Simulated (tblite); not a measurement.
# GFN2-xTB run of CH3BF2S (SMILES BSC(F)F)

What is the vertical singlet–triplet gap of CH3BF2S at GFN2-xTB? 

The results are computed with tblite 0.8.0.

33 further runs of the same task are left out: 33 set aside as unsound or not needed.

### Step 1. The structure to begin with

The species is CH3BF2S (8 atoms), meant as a singlet with charge 0. As SMILES, `BSC(F)F`. The shape is that of a GFN2-xTB optimisation. This is one conformer, not always the lowest.

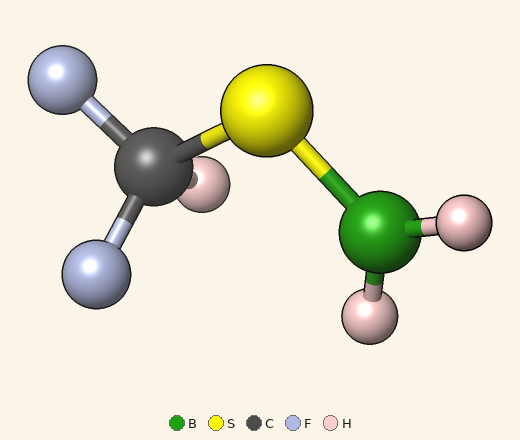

Viewed from a chosen angle; boron green, sulfur yellow, carbon dark grey, fluorine light blue, hydrogen pink.

### Step 2. Energy and forces at GFN2-xTB

The input, calc.py:

```python
# GFN2-xTB energy and gradient
import json
import numpy as np
from tblite.interface import Calculator

symbols = ["B", "S", "C", "F", "F", "H", "H", "H"]
numbers = np.array([5, 16, 6, 9, 9, 1, 1, 1])
positions = np.array([
    [-0.480510, 1.504240, -0.202940],
    [0.695110, 0.627570, 0.749790],
    [0.365350, -1.110430, 0.221870],
    [1.128650, -1.955040, 0.925480],
    [0.677820, -1.280120, -1.074240],
    [-1.215410, 0.927050, -0.899610],
    [-0.479540, 2.662310, -0.089520],
    [-0.691480, -1.375590, 0.369160],
]) / 0.52917721  # angstrom to bohr

calc = Calculator("GFN2-xTB", numbers, positions, charge=0, uhf=0)
calc.set("verbosity", 0)
calc.set("accuracy", 0.1)
calc.add("spin-polarization", 1.0)
wfn = calc.singlepoint()

print(f"E(total): {wfn.get('energy') * 2625.4996:.8f} kJ/mol")
eps = np.atleast_2d(wfn.get("orbital-energies")) * 27.211386
occ = np.atleast_2d(wfn.get("orbital-occupations"))
filled = occ.sum(axis=0) if eps.shape[0] == 1 else occ[0]
homo = np.nonzero(filled > 0.5)[0].max()
print("  MO   occupation   energy/eV")
for i in range(max(0, homo - 4), min(eps.shape[1], homo + 5)):
    print(f"{i + 1:4d} {filled[i]:10.4f} {eps[0, i]:12.4f}")
mu = wfn.get("dipole") * 2.541746
print(f"Dipole moment: {np.linalg.norm(mu):.4f} D, components " + " ".join(f"{c:.4f}" for c in mu))
q = wfn.get("charges")
g = wfn.get("gradient")
print("atom     charge      dE/dx        dE/dy        dE/dz   (Eh/bohr)")
for i, s in enumerate(symbols):
    print(f"{s:<2}{i + 1:<3} {q[i]:9.4f} {g[i, 0]:12.7f} {g[i, 1]:12.7f} {g[i, 2]:12.7f}")
print(f"gradient norm {np.linalg.norm(g):.6f} Eh/bohr")
out = {k: np.asarray(wfn.get(k)).tolist() for k in ("energy", "gradient", "charges", "dipole", "orbital-energies", "orbital-occupations")}
out.update(symbols=symbols, positions=(positions * 0.529177210903).tolist())
json.dump(out, open("results.json", "w"))
```

Started as:

```sh
python calc.py
```

Output:

```text
E(total): -46269.21672458 kJ/mol
  MO   occupation   energy/eV
  11     1.0000     -14.2968
  12     1.0000     -13.3671
  13     1.0000     -12.6383
  14     1.0000     -12.3524
  15     1.0000     -11.7202
  16     0.0000      -7.5394
  17     0.0000      -6.2943
  18     0.0000      -2.4834
  19     0.0000      -1.4801
Dipole moment: 2.5555 D, components -2.3968 0.8855 -0.0417
atom     charge      dE/dx        dE/dy        dE/dz   (Eh/bohr)
B 1      0.2552    0.0000283    0.0000272    0.0000401
S 2     -0.1174    0.0000419   -0.0000231   -0.0000013
C 3      0.3254   -0.0000660    0.0001068    0.0000942
F 4     -0.1925    0.0000571   -0.0000556    0.0000442
F 5     -0.2016    0.0000605   -0.0000168   -0.0001213
H 6     -0.0790   -0.0000630   -0.0000237   -0.0000303
H 7     -0.0638   -0.0000007   -0.0000080   -0.0000109
H 8      0.0737   -0.0000583   -0.0000068   -0.0000147
gradient norm 0.000257 Eh/bohr
```

Run time: 0.39 s. Hardware: 1 thread of Intel Xeon at 2.50GHz (Skylake/Cascade Lake), shared host.

### Step 3. The triplet, same level

The input, molecule.xyz:

```xyz
8

B     -0.480510     1.504240    -0.202940
S      0.695110     0.627570     0.749790
C      0.365350    -1.110430     0.221870
F      1.128650    -1.955040     0.925480
F      0.677820    -1.280120    -1.074240
H     -1.215410     0.927050    -0.899610
H     -0.479540     2.662310    -0.089520
H     -0.691480    -1.375590     0.369160
```

The input, xtb_job.py:

```python
import json
import numpy as np
from ase.io import read
from tblite.ase import TBLite
from ase.units import kJ, mol as mol_
from ase.units import Debye

molecule = read("molecule.xyz")
start = molecule.get_positions()

molecule.calc = TBLite(
    method="GFN2-xTB",
    charge=0,
    multiplicity=3,
    accuracy=0.1,
    spin_polarization=1.0,
    verbosity=0,
)
print(f"Energy: {molecule.get_potential_energy() / (kJ / mol_):.6f} kJ/mol")
print(f"Dipole: {np.linalg.norm(molecule.get_dipole_moment()) / Debye:.4f} D")
for a, q in zip(molecule, molecule.get_charges()):
    print(f"{a.symbol}{a.index + 1} {q:+.4f}")
print("Forces (eV/angstrom):")
for a, F in zip(molecule, molecule.get_forces()):
    print(f"{a.symbol:<2} {F[0]:11.6f} {F[1]:11.6f} {F[2]:11.6f}")
json.dump(dict(energy=molecule.get_potential_energy(), forces=molecule.get_forces().tolist(), dipole=molecule.get_dipole_moment().tolist(), charges=molecule.get_charges().tolist(),
               symbols=molecule.get_chemical_symbols(), start=start.tolist(), final=molecule.positions.tolist()), open("results.json", "w"))
```

Started as:

```sh
python xtb_job.py
```

Output:

```text
Energy: -45837.082114 kJ/mol
Dipole: 2.0944 D
B1 +0.0551
S2 -0.0474
C3 +0.3201
F4 -0.1964
F5 -0.2010
H6 -0.0031
H7 -0.0049
H8 +0.0776
Forces (eV/angstrom):
B    -1.568853    1.284585   -1.346481
S     1.812371   -1.877271    1.820141
C     0.292404    0.207062   -0.044619
F     0.001115   -0.034244    0.022438
F    -0.032485   -0.047646   -0.097037
H    -0.329793    0.084275   -0.088872
H    -0.159618    0.317073   -0.300219
H    -0.015140    0.066166    0.034648
```

It took 1.8 s on 1 thread of Intel Xeon at 2.50GHz (Skylake/Cascade Lake), shared host; peak memory 0.087 GiB.

### Step 4. Results

Level: GFN2-xTB.

| quantity | value |
| --- | --- |
| singlet: total energy | -17.62301 Eh |
| singlet: dipole moment | 2.56 D |
| singlet: HOMO energy | -11.72 eV |
| singlet: LUMO energy | -7.54 eV |
| singlet: HOMO–LUMO gap | 4.18 eV |
| singlet: largest force on an atom | 0.008 eV/Å |
| triplet: total energy | -17.45842 Eh |
| triplet: dipole moment | 2.09 D |
| triplet: largest force on an atom | 3.181 eV/Å |
| vertical energy of the triplet above the singlet | 4.479 eV |

**Reading.** At this shape the triplet lies 4.48 eV (432 kJ/mol) above the singlet. Mulliken charges (triplet) run from -0.20 on F5 to +0.32 on C3.
